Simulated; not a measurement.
# Band gap in an electric field: 1T-PbI₂ bilayer, AA

Runs of 1T-PbI₂ bilayer, AA, by PBE; each point is a run of its own. Spin–orbit coupling is left out, which changes the bands of Pb strongly.

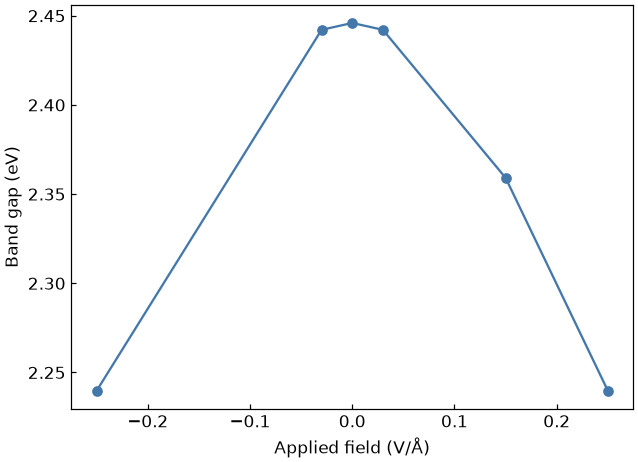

Without a field the gap is 2.45 eV; at -0.25 V/Å it is 2.24 eV.

Values given without a source come from calculations.

Wall times in the study that this comes from, which may hold more runs than are used here (PBE-D3(BJ), PbI2, 6 atoms, k-mesh 12×12×1, cutoff 420 eV), all on 4 threads of Intel Xeon 6975P-C (Granite Rapids), shared host:

| run | runs | wall time |
| --- | --- | --- |
| SCF, bands and DOS | 2 | 23 to 24 s each |
| SCF and bands | 4 | 18 to 19 s each |
